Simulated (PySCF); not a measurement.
## C₄H₄F₅N: excited-state calculation

- system: C₄H₄F₅N
- method: TDDFT PBE0/def2-SVPD, vertical, IEF-PCM water (non-equilibrium linear response), core orbitals frozen in the response (PySCF 2.14.0)

The geometry comes from this level: GFN2-xTB. It belongs to a series of runs on one base structure; here: solvent water; PBE0/def2-SVPD; 1 states.

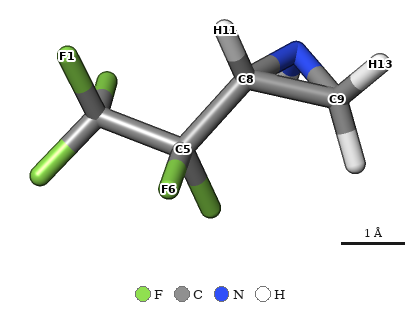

The input geometry (stick view, seen at a tilt; atoms are numbered from 1 in the order of the input). Bond lengths as drawn: C–C 1.48 to 1.55 Å, C–F 1.33 to 1.36 Å, C–H 1.08 Å, C–N 1.44 Å and H–N 1.02 Å.

### The input
```
{"job": {"kind": "uv", "xc": "PBE0", "basis": "def2-SVPD", "solvent": "water", "nstates": 1, "ntriplets": 2, "tda": false}, "charge": 0, "multiplicity": 1}
F      2.269849     0.212379     0.990940
C      1.871528    -0.203059    -0.213225
F      2.838486     0.075386    -1.080233
F      1.743000    -1.530572    -0.158997
C      0.519878     0.453144    -0.597928
F      0.730457     1.783921    -0.756155
F      0.163929    -0.021864    -1.817077
C     -0.552733     0.188060     0.439125
C     -1.975527     0.206347     0.020382
N     -1.322826    -1.024285     0.391717
H     -0.271293     0.535572     1.427346
H     -2.204251     0.405518    -1.019502
H     -2.710468     0.563711     0.727222
H     -1.100706    -1.644732    -0.380759
```

The first line tells a small driver script what to run in PySCF; the rest is the geometry in Å.

Launched with:
```bash
OMP_NUM_THREADS=1 python <driver script> task.json out
```

### The program's output
```
coarse grid: 13320 points
cycle   1  E = -707.2931470072  dE =  1.753e+00  |g| = 1.049e+00  |ddm| = 5.556e+00
cycle   2  E = -707.0475442554  dE =  2.456e-01  |g| = 1.641e+00  |ddm| = 3.328e+00
cycle   3  E = -707.4885274329  dE = -4.410e-01  |g| = 6.207e-02  |ddm| = 1.915e+00
cycle   4  E = -707.4890047416  dE = -4.773e-04  |g| = 3.694e-02  |ddm| = 1.503e-01
cycle   5  E = -707.4892584670  dE = -2.537e-04  |g| = 9.483e-03  |ddm| = 6.194e-02
cycle   6  E = -707.4892734515  dE = -1.498e-05  |g| = 2.228e-03  |ddm| = 1.804e-02
cycle   7  E = -707.4892742493  dE = -7.978e-07  |g| = 4.841e-04  |ddm| = 4.221e-03
final grid: 135336 points
cycle   8  E = -707.5786674608  dE = -5.428e-05  |g| = 8.462e-03  |ddm| = 1.474e-01
cycle   9  E = -707.5786575657  dE =  9.895e-06  |g| = 1.146e-02  |ddm| = 4.095e-02
cycle  10  E = -707.5786824891  dE = -2.492e-05  |g| = 8.718e-04  |ddm| = 1.998e-02
cycle  11  E = -707.5786826281  dE = -1.390e-07  |g| = 2.533e-04  |ddm| = 1.378e-03
cycle  12  E = -707.5786826405  dE = -1.241e-08  |g| = 5.678e-05  |ddm| = 4.627e-04
cycle  13  E = -707.5786826411  dE = -6.055e-10  |g| = 1.911e-05  |ddm| = 1.430e-04
```

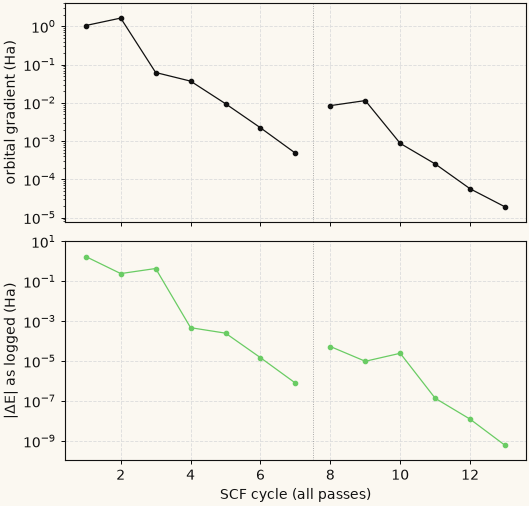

Convergence of the self-consistent field: orbital gradient and size of the energy change against the SCF cycle. The dotted line marks the change from a coarse to the final integration grid. The first 7 cycles use a coarse grid, the final grid takes over at cycle 8, and the field converges after 13 cycles in all.

```
converged SCF energy = -707.5786826411

Static polarisability (au): isotropic 74.046, principal 69.274 72.525 80.340

Singlet excitations
state   eV       nm        f      main configurations
  1   7.2386    171.3   0.01494   H->L 0.56, H->L+1 0.39

Triplet excitations (Tamm-Dancoff, eV): 6.9834 7.2195
```

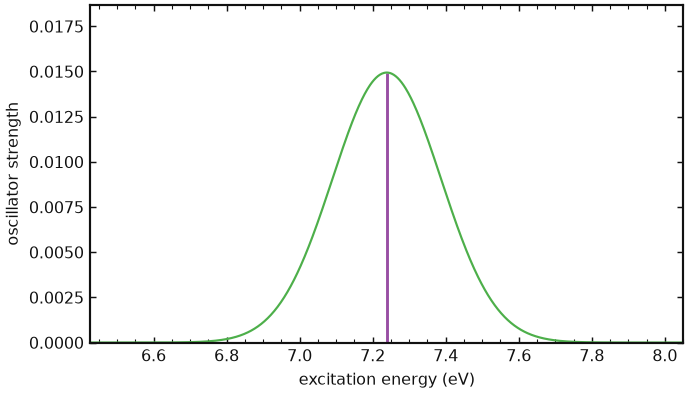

Computed excitations as sticks (degenerate states added up, dark ones marked on the axis), with a Gaussian envelope of 0.35 eV full width at half maximum, scaled to the tallest. Of the 1 states the lowest lies at 7.24 eV (f = 0.015); the strongest line is at 7.24 eV, or 171 nm (f = 0.015).

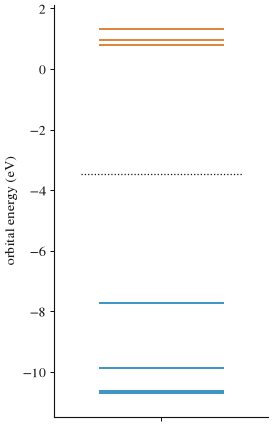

Orbital energies near the frontier; the dotted line parts filled from empty levels, and levels within 0.02 eV of each other stand side by side. Highest filled −7.74 eV, lowest empty 0.79 eV, 8.53 eV apart.

### Results in brief

- outcome: converged
- total energy: −707.578683 hartree
- HOMO: −7.74 eV
- LUMO: 0.79 eV
- dipole moment: 2.04 D
- mean polarisability: 74.05 a.u.
- lowest singlet excitation: 7.24 eV
- hardware: 1 CPU thread, shared host
- wall time: 87 s
- peak memory: 1.1 GiB

### Notes

Settings noted for this run: solvent water; PBE0/def2-SVPD; 1 states.
